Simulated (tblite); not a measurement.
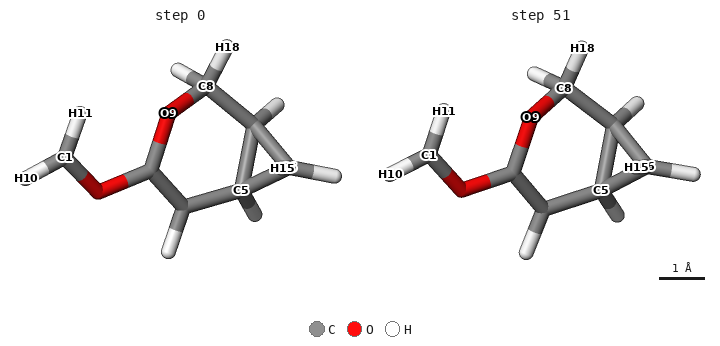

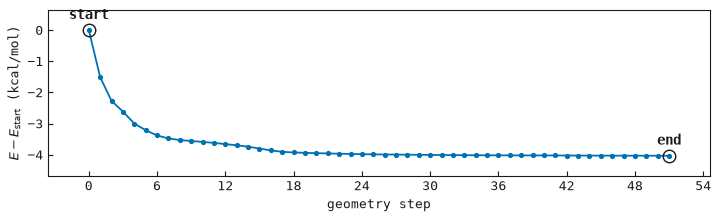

First and last geometry of a relaxation of C₇H₉O₂ (multiplicity 2), with the history of the run. Style: stick. Shown at a tilt.

Computed with GFN2-xTB geometry optimisation, gas phase in tblite. 

What do the curves and the structures tell?

It converged. The largest moves after the best rigid fit, 0.13 Å, are those of H atoms. Largest moves by element: H 0.13 Å, C 0.12 Å, O 0.11 Å. Among the contacts that change: C–O 1.382 → 1.335 Å, C–O 1.369 → 1.347 Å, C–O 1.437 → 1.417 Å, C–O 1.389 → 1.370 Å. Among the angles between lasting bonds that change: O–C–O 120.8° → 116.1°, C–C–C 123.3° → 119.7°, C–C–C 122.6° → 119.4°. After 51 geometry steps the energy has fallen by 4.03 kcal/mol. The run took 0.26 s on 1 thread of Arm Neoverse V2 (shared host).
